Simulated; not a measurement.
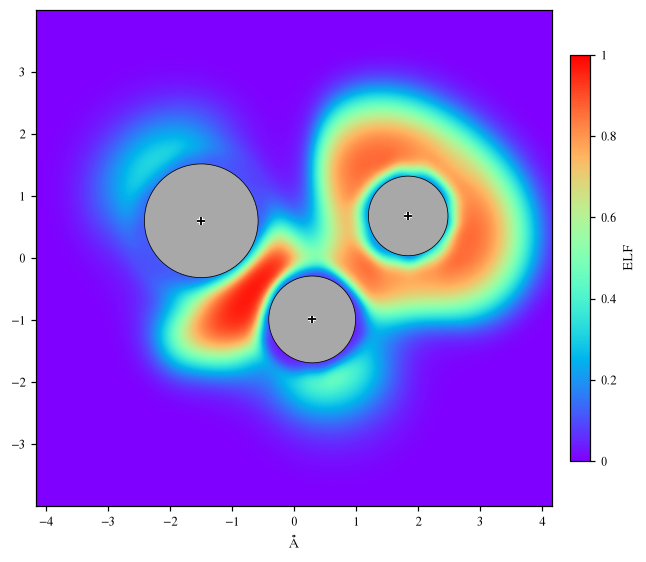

The ELF on a plane through atoms (crosses mark nuclei in the plane; grey discs cover the cores).

The calculation used isolated molecule in a Gaussian basis; Kohn-Sham density functional theory, functional PBE0.

Candidates:
A. BrGaH₄Si (SMILES [GaH2][SiH2]Br)
B. C₂H₃AlF₂ (SMILES C=[CH][Al]([F])[F])
C. F₂HOSi₂ (SMILES F[SiH](F)[O+]=[Si]) (charge +1)

Question: Which system is this?

Answer: Candidate A: BrGaH₄Si on the plane of atoms Br1, Si3 and Ga2, which holds Br, Ga and Si. Si–Br (2.28 Å): the ELF peaks at about 0.85 between the atoms: a polar covalent bond. Ga–Si (2.39 Å): the ELF peaks at about 0.95 between the atoms: a covalent bond.

Timing: 3 timed runs behind this (inputs of 6 to 8 atoms) took 5.1 to 7.5 s of wall time each, on 1 to 2 threads of Intel Xeon 6975P-C (Granite Rapids). The hosts were shared with other jobs. The program was a development build.
